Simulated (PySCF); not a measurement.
# S2F2 (SMILES FSSF) at PBE0/STO-6G

What is the vertical ionisation energy of S2F2 at PBE0/STO-6G? Input form: a Python script.

The results are computed with PySCF 2.14.0.

17 further runs of the same task are left out: 5 that didn't finish, 12 set aside as unsound or not needed.

## 1. Starting point

The species is S2F2 (4 atoms), meant as a singlet with charge 0. As SMILES, `FSSF`. Geometry: relaxed at GFN2-xTB.

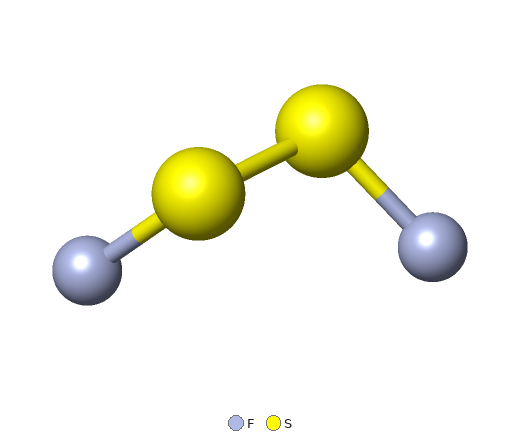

The structure, seen from a chosen angle (fluorine light blue, sulfur yellow).

## 2. The energy at PBE0/STO-6G

run.py reads:

```python
# Difluorodisulfane
from pyscf import gto, dft

molecule = gto.M(
    atom=[
    ('F', (-1.807340, -0.221690, -0.627860)),
    ('S', (-0.459150, 0.805490, -0.623660)),
    ('S', (1.055580, -0.303530, -0.217800)),
    ('F', (1.210900, -0.280260, 1.469320)),
],
    max_memory=1860,
    basis='sto-6g',
    verbose=3,
)

mf = dft.RKS(molecule, xc='pbe0')
mf.grids.level = 5
mf.conv_tol = 1e-10
mf.kernel()
if not mf.converged:
    mf = mf.newton().run(mf.mo_coeff, mf.mo_occ)

e_tot = mf.e_tot
print('E = %.10f Eh' % e_tot)
```

On the command line:

```sh
OMP_NUM_THREADS=1 python run.py
```

The program printed:

```text
converged SCF energy = -991.725108355025
E = -991.7251083550 Eh
```

It took 5.7 s on 1 thread of Intel Xeon 6975P-C (Granite Rapids), shared host; peak memory 0.23 GiB.

## 3. The doublet cation, same level

calc.py reads:

```python
from pyscf import gto, dft

molecule = gto.M(
    atom='''
F       -1.807340      -0.221690      -0.627860
S       -0.459150       0.805490      -0.623660
S        1.055580      -0.303530      -0.217800
F        1.210900      -0.280260       1.469320
''',
    basis='sto-6g',
    charge=1,
    verbose=3,
    max_memory=1860,
    spin=1,
)

myscf = dft.UKS(molecule)
myscf.xc = 'pbe0'
myscf.grids.level = 5
myscf.conv_tol = 1e-10
myscf.kernel()
if not myscf.converged:
    myscf = myscf.newton().run(myscf.mo_coeff, myscf.mo_occ)

etot = myscf.e_tot
print('Final energy', etot)
```

On the command line:

```sh
OMP_NUM_THREADS=1 python calc.py
```

The program printed:

```text
converged SCF energy = -991.45974397849  <S^2> = 0.76925374  2S+1 = 2.0191619
Final energy -991.4597439784902
```

It took 14 s on 1 thread of Intel Xeon 6975P-C (Granite Rapids), shared host; peak memory 0.24 GiB.

## 4. Outcome

At PBE0/STO-6G:

```
                                          quantity          value
                        singlet S2F2: total energy  -991.72511 Eh
                       singlet S2F2: dipole moment         0.54 D
                         singlet S2F2: HOMO energy       -3.99 eV
                         singlet S2F2: LUMO energy        3.65 eV
                       singlet S2F2: HOMO–LUMO gap        7.64 eV
                      doublet cation: total energy  -991.45974 Eh
doublet cation: HOMO energy (highest over α and β)      -12.30 eV
 doublet cation: LUMO energy (lowest over α and β)      -10.43 eV
                              doublet cation: ⟨S²⟩          0.769
vertical ionisation energy (to the doublet cation)       7.221 eV
```

**Reading.** The vertical ionisation energy comes to 7.22 eV (697 kJ/mol). The negative HOMO energy of the first species, 3.99 eV, lies 3.23 eV below that difference. In a minimal basis such a difference can be off by several eV, whatever the method. Mulliken charges (singlet S2F2) run from -0.16 on F4 to +0.16 on S3.
